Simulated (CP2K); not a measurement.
## NEXAFS of 1,3-cyclohexadiene from linear-response TDDFT

Wanted: line positions and strengths at the C K edge of 1,3-cyclohexadiene.

Program: CP2K 2026.2. Level of theory: linear-response TDDFT with core-valence separation, all-electron GAPW. Results are calculated unless marked as measured.

## (1) Set-up

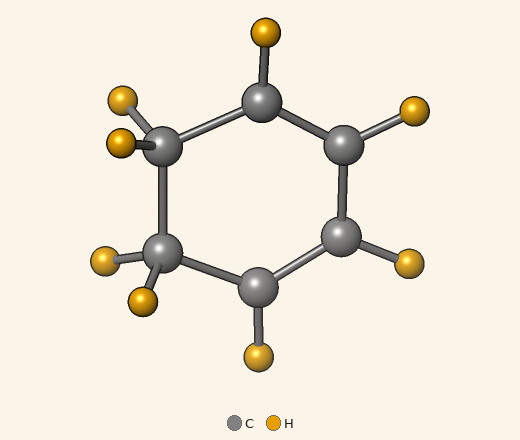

Start, viewed tilted; carbon grey, hydrogen orange.

Bond lengths: C1–C2 1.503 Å, C2–C3 1.340 Å, C3–C4 1.441 Å, C4–C5 1.340 Å, C1–C6 1.541 Å, C5–C6 1.503 Å, C1–H7 1.097 Å, C1–H8 1.097 Å, C2–H9 1.086 Å, C3–H10 1.086 Å, C4–H11 1.086 Å, C5–H12 1.086 Å, C6–H13 1.097 Å, C6–H14 1.097 Å. Angles: C1–C2–C3 122.5°, C1–C2–H9 117.7°, C3–C2–H9 119.8°, C2–C1–C6 115.1°, C2–C1–H7 108.0°, C2–C1–H8 109.1°, C6–C1–H7 109.2°, C6–C1–H8 108.8°, H7–C1–H8 106.3°, C2–C3–C4 121.4°, C2–C3–H10 120.8°, C4–C3–H10 117.8°, C3–C4–C5 121.4°, C3–C4–H11 117.8°.

## (2) Relaxing the start structure

The start structure is a rough guess, built from the bonding pattern.

File run.inp:

```
&GLOBAL
  PROJECT mol
  RUN_TYPE GEO_OPT
  PRINT_LEVEL LOW
  PREFERRED_DIAG_LIBRARY SCALAPACK
&END GLOBAL
&MOTION
  &GEO_OPT
    OPTIMIZER BFGS
    MAX_ITER 60
    MAX_FORCE 6.0E-4
    MAX_DR 6.0E-3
    RMS_DR 3.0E-3
  &END GEO_OPT
&END MOTION
&FORCE_EVAL
  &DFT
    BASIS_SET_FILE_NAME BASIS_MOLOPT_UZH
    POTENTIAL_FILE_NAME POTENTIAL_UZH
    CHARGE 0
    &MGRID
      CUTOFF 320
      REL_CUTOFF 40
    &END MGRID
    &SCF
      EPS_SCF 1.0E-6
      MAX_SCF 60
    &END SCF
    &XC
      &XC_FUNCTIONAL PBE
      &END XC_FUNCTIONAL
    &END XC
  &END DFT
  &SUBSYS
    &CELL
      ABC 12 12 12
      PERIODIC XYZ
    &END CELL
    &TOPOLOGY
      &CENTER_COORDINATES
      &END CENTER_COORDINATES
    &END TOPOLOGY
    &COORD
      C    -1.059800   -0.667000    0.443100
      C     0.306000   -1.270000    0.618500
      C     1.427300   -0.627300    0.263900
      C     1.386700    0.697700   -0.301300
      C     0.225600    1.283300   -0.625600
      C    -1.103200    0.612900   -0.414300
      H    -1.463500   -0.447100    1.439400
      H    -1.727800   -1.414100   -0.002200
      H     0.367400   -2.259200    1.062500
      H     2.401000   -1.085600    0.410500
      H     2.331900    1.204100   -0.473400
      H     0.225600    2.274000   -1.070400
      H    -1.795700    1.325900    0.049000
      H    -1.521700    0.372400   -1.399700
    &END COORD
    &KIND C
      BASIS_SET TZV2P-MOLOPT-PBE-GTH-q4
      POTENTIAL GTH-PBE-q4
    &END KIND
    &KIND H
      BASIS_SET TZV2P-MOLOPT-PBE-GTH-q1
      POTENTIAL GTH-PBE-q1
    &END KIND
  &END SUBSYS
&END FORCE_EVAL
```

Command:

```sh
> OMP_NUM_THREADS=2 cp2k.psmp -i run.inp -o run.out
```

Numbers of over 12 decimals in the logs are rounded to 6 here.

Output:

```text
 [... set-up and first SCF ...]
    15 DIIS/Diag.  0.23E-06    1.2     0.00000020       -38.8460808326 -1.65E-12
  *** SCF run converged in    15 steps ***
  Electronic density on regular grids:        -32.0000000000       -0.0000000000
  Core density on regular grids:               31.9999999975       -0.0000000025
  Total charge density on r-space grids:       -0.0000000025
  Total charge density g-space grids:          -0.0000000025
  Overlap energy of the core charge distribution:               4.16116e-06
[...]
Total charge density on r-space grids:       -0.0000000024
  Total charge density g-space grids:          -0.0000000024
  Overlap energy of the core charge distribution:               3.50139e-06
  Self energy of the core charge distribution:                -91.240725
  Core Hamiltonian energy:                                     28.987344
  Hartree energy:                                              36.702912
  Exchange-correlation energy:                                -13.299047
  Total energy:                                               -38.849512
 ENERGY| Total FORCE_EVAL ( QS ) energy [hartree]            -38.849512
```

The job ended after 4.6 min (2 threads of Arm Neoverse V1, shared host; peak memory 1 GiB; 7.9 min of CPU time).

The optimisation converged. Bond lengths (Å): C1–C2 1.509, C1–C6 1.537, C2–C3 1.349, C3–C4 1.463, C4–C5 1.349, C5–C6 1.509, C–H 1.091 to 1.108.

## (3) C K edge, PBEh(45%), aug-cc-pVDZ

One atom of each bonding pattern is excited: C1 (bonded to 2 C and 2 H), counted 2 times, C2 (bonded to 2 C and H), counted 2 times and C3 (bonded to 2 C and H), counted 2 times.

File run.inp:

```
&GLOBAL
  PROJECT mol
  RUN_TYPE ENERGY
  PRINT_LEVEL LOW
  PREFERRED_DIAG_LIBRARY SCALAPACK
&END GLOBAL
&FORCE_EVAL
  &DFT
    BASIS_SET_FILE_NAME EMSL_BASIS_SETS
    POTENTIAL_FILE_NAME POTENTIAL
    AUTO_BASIS RI_XAS MEDIUM
    CHARGE 0
    &MGRID
      CUTOFF 300
      REL_CUTOFF 50
      NGRIDS 5
    &END MGRID
    &QS
      METHOD GAPW
    &END QS
    &POISSON
      PERIODIC NONE
      PSOLVER WAVELET
    &END POISSON
    &SCF
      SCF_GUESS ATOMIC
      EPS_SCF 1.0E-07
      MAX_SCF 60
    &END SCF
    &XC
      &XC_FUNCTIONAL
        &HYB_GGA_XC_PBEH
          _BETA 0.45
        &END HYB_GGA_XC_PBEH
      &END XC_FUNCTIONAL
      &HF
        FRACTION 0.45
        &MEMORY
          MAX_MEMORY 6000
        &END MEMORY
      &END HF
    &END XC
    &XAS_TDP
      &DONOR_STATES
        DEFINE_EXCITED BY_INDEX
        ATOM_LIST 1 2 3
        STATE_TYPES 1s 1s 1s
        N_SEARCH 6
        LOCALIZE
      &END DONOR_STATES
      TAMM_DANCOFF T
      N_EXCITED 30
      GRID C 150 200
      &KERNEL
        RI_REGION 3
        &XC_FUNCTIONAL
          &HYB_GGA_XC_PBEH
            _BETA 0.45
          &END HYB_GGA_XC_PBEH
        &END XC_FUNCTIONAL
        &EXACT_EXCHANGE
          FRACTION 0.45
        &END EXACT_EXCHANGE
      &END KERNEL
    &END XAS_TDP
    &LOCALIZE
    &END LOCALIZE
  &END DFT
  &SUBSYS
    &CELL
      ABC 13 13 13
      PERIODIC NONE
    &END CELL
    &TOPOLOGY
      &CENTER_COORDINATES
      &END CENTER_COORDINATES
    &END TOPOLOGY
    &COORD
      C    -1.055553   -0.574445    0.531990
      C     0.254726   -1.323321    0.520760
      C     1.396536   -0.689686    0.182629
      C     1.377977    0.720548   -0.205858
      C     0.217167    1.328812   -0.524612
      C    -1.075936    0.550706   -0.514380
      H    -1.205815   -0.147596    1.543790
      H    -1.899401   -1.259873    0.368172
      H     0.273498   -2.362313    0.853301
      H     2.352492   -1.213862    0.219675
      H     2.321283    1.265958   -0.258597
      H     0.206565    2.368807   -0.854817
      H    -1.932661    1.217000   -0.338998
      H    -1.230878    0.119265   -1.523054
    &END COORD
    &KIND C
      BASIS_SET aug-cc-pVDZ
      POTENTIAL ALL
    &END KIND
    &KIND H
      BASIS_SET aug-cc-pVDZ
      POTENTIAL ALL
    &END KIND
  &END SUBSYS
&END FORCE_EVAL
```

Output:

```text
[banner, memory and clock lines left out]
 [... set-up lines ...]
 [... banner ...]
 TOTAL NUMBERS AND MAXIMUM NUMBERS
  Total number of            - Atomic kinds:                                   2
                             - Atoms:                                         14
                             - Shell sets:                                    88
                             - Shells:                                        94
                             - Primitive Cartesian functions:                158
                             - Cartesian basis functions:                    222
                             - Spherical basis functions:                    210
  Maximum angular momentum of the orbital basis functions:                     2
 SCF PARAMETERS         Density guess:                                    ATOMIC
                        max_scf:                                              60
                        max_scf_history:                                       0
                        max_diis:                                              4
                        eps_scf:                                        1.00E-07
                        eps_scf_history:                                0.00E+00
                        eps_diis:                                       1.00E-01
                        eps_eigval:                                     1.00E-05
                        level_shift [a.u.]:                             0.000000
                        Mixing method:                           DIRECT_P_MIXING
                        No outer SCF
 Extrapolation method: initial_guess
 Number of electrons:                                                         44
 Number of occupied orbitals:                                                 22
 Number of molecular orbitals:                                                22
 Number of orbital functions:                                                210
 Number of independent orbital functions:                                    210
 SCF WAVEFUNCTION OPTIMIZATION
  Step     Update method      Time    Convergence         Total energy    Change
     1 P_Mix/Diag. 0.40E+00   21.3     1.51511073      -235.0392836888 -2.35E+02
     2 P_Mix/Diag. 0.40E+00    4.0     0.88124911      -234.0515682180  9.88E-01
     3 P_Mix/Diag. 0.40E+00    4.0     0.53250872      -233.6131059193  4.38E-01
     4 P_Mix/Diag. 0.40E+00    3.9     0.32150638      -233.4092026834  2.04E-01
     5 P_Mix/Diag. 0.40E+00    3.9     0.19251033      -233.3088481656  1.00E-01
     6 P_Mix/Diag. 0.40E+00    3.9     0.11417995      -233.2567871651  5.21E-02
     7 P_Mix/Diag. 0.40E+00    3.9     0.06704301      -233.2285796876  2.82E-02
     8 DIIS/Diag.  0.16E-02    3.9     0.05571214      -233.2127854292  1.58E-02
     9 DIIS/Diag.  0.15E-03    3.9     0.00020732      -233.1908026893  2.20E-02
    10 DIIS/Diag.  0.20E-03    3.9     0.00043377      -233.1908025572  1.32E-07
    11 DIIS/Diag.  0.74E-04    3.9     0.00024200      -233.1908028012 -2.44E-07
    12 DIIS/Diag.  0.92E-05    3.9     0.00001787      -233.1908028300 -2.89E-08
    13 DIIS/Diag.  0.27E-05    3.9     0.00000904      -233.1908028303 -2.94E-10
    14 DIIS/Diag.  0.71E-06    4.0     0.00000122      -233.1908028304 -2.60E-11
    15 DIIS/Diag.  0.73E-06    3.9     0.00000070      -233.1908028304 -1.88E-12
    16 DIIS/Diag.  0.23E-06    4.0     0.00000019      -233.1908028304 -6.82E-13
    17 DIIS/Diag.  0.13E-06    3.9     0.00000012      -233.1908028304 -3.98E-13
    18 DIIS/Diag.  0.49E-07    3.9     0.00000006      -233.1908028304 -2.84E-14
  *** SCF run converged in    18 steps ***
  Electronic density on regular grids:        -32.7816557886       11.2183442114
  Core density on regular grids:               44.0000000000       -0.0000000000
  Hard and soft densities (Lebedev):         -252.8995841073     -241.6812395469
  Total Rho_soft + Rho1_hard - Rho1_soft      -44.0000003490
  Total charge density (r-space):              -0.0000003490
  Total Rho_soft + Rho0_soft (g-space):        -0.0000004194
  Overlap energy of the core charge distribution:               1.31238e-05
  Self energy of the core charge distribution:               -185.960271
  Core Hamiltonian energy:                                    -40.144905
  Hartree energy:                                              75.992503
  Exchange-correlation energy:                                 -8.152871
  Hartree-Fock Exchange energy:                               -15.263477
  GAPW| Exc from hard and soft atomic rho1:                   -11.849980
  GAPW| local Eh = 1 center integrals:                        -47.811815
  Total energy:                                              -233.190803
  !===========================================================================!
  !                              XAS TDP                                      !
  !    Starting TDDFPT driven X-rays absorption spectroscopy calculations     !
  !===========================================================================!
  # Create and initialize the XAS_TDP environment
 LOCALIZE| The spread relative to a set of orbitals is computed
 LOCALIZE| Orbitals to be localized: Those with index between          1 and        6
 LOCALIZE| Spread defined by the Berry phase operator
 LOCALIZE| Optimal unitary transformation generated by Jacobi algorithm
  XAS_TDP| Reference calculation: Restricted Closed-Shell Kohn-Sham
  XAS_TDP| Tamm-Dancoff Approximation (TDA): On
  XAS_TDP| Transition Dipole Representation: VELOCITY
  XAS_TDP| EPS_PGF_XAS: 1.0E-05 (= EPS_PGF_ORB)
  XAS_TDP| EPS_FILTER: 1.0E-10
  XAS_TDP| Radial Grid(s) Info: Kind,  na,  nr
                                   C, 150, 200
  XAS_TDP| RI Region's Radius:  3.00 Ang
  XAS_TDP| XC Kernel Functional(s) used for the kernel:
 [... set-up lines ...]
  XAS_TDP| Exact Exchange Kernel: Yes
  EXACT_EXCHANGE| Scale: 0.450
  EXACT_EXCHANGE| Potential : Coulomb
  EXACT_EXCHANGE| EPS_SCREENING: 1.0E-08
  XAS_TDP| Overlap matrix occupation:  1.00
  # Localizing core orbitals for better identification
    Spread Functional     sum_in -w_i ln(|z_in|^2)    sum_in w_i(1-|z_in|^2)
                          sum_in w_i(1-|z_in|^2)/n
    Initial Spread (Berry) :                12.5400663858       12.0479424346
                                             2.0079904058
    Localization by iterative Jacobi rotation
    Localization  for spin   1 converged in      3 iterations
    Spread Functional     sum_in -w_i ln(|z_in|^2)    sum_in w_i(1-|z_in|^2)
                          sum_in w_i(1-|z_in|^2)/n
    Total Spread (Berry) :                   0.5905637286        0.5899304487
                                             0.0983217415
  # Diagonalize localized MOs wrt the KS matrix in the subspace of each excited
    atom for better donor state identification.
  # Assign the relevant subset of the    6  lowest energy MOs to excited atoms
                    Associated    Associated        Distance to   MO spread (Ang^2)
  Spin  MO index    atom index     atom kind    MO center (Ang)   -w_i ln(|z_ij|^2)
     1         1             2             C          5.242E-06           2.756E-02
     1         3             1             C          7.038E-06           2.756E-02
     1         5             3             C          4.994E-06           2.757E-02
  # Integrating the xc kernel on the atomic grids ...
      Excited atom, natoms in RI_REGION:
                 1                   11
                 2                   11
                 3                   10
  # Computing the RI 3-center Coulomb integrals ...
  # Computing the RI 3-center Exchange integrals for batch    1(/   2) of 2 atoms of kind: C
  # Start of calculations for donor state of type 1s for atom   2 of kind C
    The following localized MO(s) have been associated with the donor state(s)
    based on the overlap with the components of a minimal STO basis:
                                             Spin   MO index     overlap(sum)
                                                1          1          0.98140
    The next best overlap for spin 1 is 0.00000 for MO with index    1
    Mulliken population analysis retricted to the associated MO(s) yields:
                                                  Spin  MO index     charge
                                                     1         1      0.980
    Calculations done:
    First singlet XAS excitation energy (eV):                280.753090
  # Start of calculations for donor state of type 1s for atom   3 of kind C
    The following localized MO(s) have been associated with the donor state(s)
    based on the overlap with the components of a minimal STO basis:
                                             Spin   MO index     overlap(sum)
                                                1          5          0.97915
    The next best overlap for spin 1 is 0.00000 for MO with index    1
    Mulliken population analysis retricted to the associated MO(s) yields:
                                                  Spin  MO index     charge
                                                     1         5      0.978
    Calculations done:
    First singlet XAS excitation energy (eV):                281.036772
  # Computing the RI 3-center Exchange integrals for batch    2(/   2) of 1 atoms of kind: C
  # Start of calculations for donor state of type 1s for atom   1 of kind C
    The following localized MO(s) have been associated with the donor state(s)
    based on the overlap with the components of a minimal STO basis:
                                             Spin   MO index     overlap(sum)
                                                1          3          0.98728
    The next best overlap for spin 1 is 0.00000 for MO with index    1
    Mulliken population analysis retricted to the associated MO(s) yields:
                                                  Spin  MO index     charge
                                                     1         3      0.987
    Calculations done:
    First singlet XAS excitation energy (eV):                282.919558
  !===========================================================================!
  !     End of TDDFPT driven X-rays absorption spectroscopy calculations      !
  !===========================================================================!
 ENERGY| Total FORCE_EVAL ( QS ) energy [hartree]           -233.190803
```

The job ended after 1.7 min (2 threads; peak memory 2.3 GiB).

210 basis functions. The leading line of an atom is its first one with 35 % of the strongest within 2.5 eV of its lowest line over the strength cut. The first lines with a strength over 0.0015, states within 0.01 eV together:

```csv
atom,energy (eV),states,"strength, one atom"
"C1 (bonded to 2 C and 2 H), 2 alike",283.93,1,0.0094
,284.53,1,0.0202
,285.46,1,0.0018
,286.16,1,0.0019
,286.49,1,0.0112
,286.79,1,0.0027
,286.92,1,0.0048
"C2 (bonded to 2 C and H), 2 alike",280.75,1,0.0500
,284.08,1,0.0095
,284.94,1,0.0021
,285.97,1,0.0034
,286.43,1,0.0034
,286.58,1,0.0016
,286.73,1,0.0073
"C3 (bonded to 2 C and H), 2 alike",281.04,1,0.0404
,284.00,1,0.0095
,284.38,1,0.0146
,284.99,1,0.0048
,285.68,1,0.0016
,286.50,1,0.0032
,286.74,1,0.0052
```

On this uncorrected scale the thresholds (GW2X ionisation energy less its shift, from the run below) lie at C1 285.9, C2 285.9 and C3 285.8 eV; lines above them are discretised continuum.

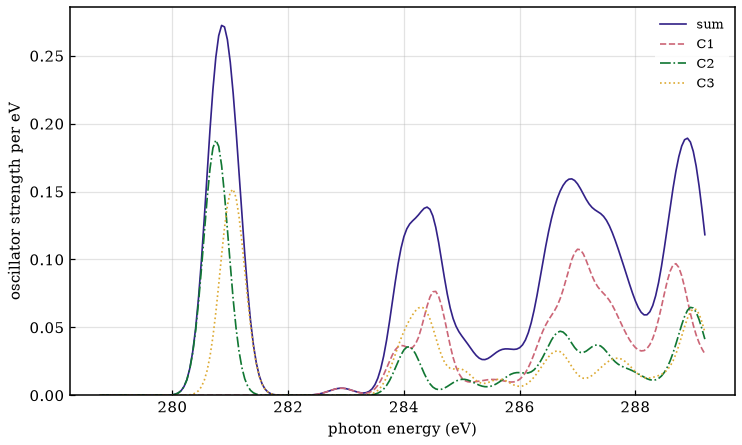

The C K spectrum of all atoms, Gaussian full width 0.5 eV.

[end of part 1 of 2]

[Banner, clock and machine lines of the logs are left out without a mark of their own.]

[Logs are printed without paths, hosts, clocks, repeated set-up lines and the standing remarks that a program may print on its own settings, such as how far it seeks lower states.]

[Hosts, paths, dates, database ids (printed as entryN), source tags and the programs' standing remarks are cut or masked in the printed files.]
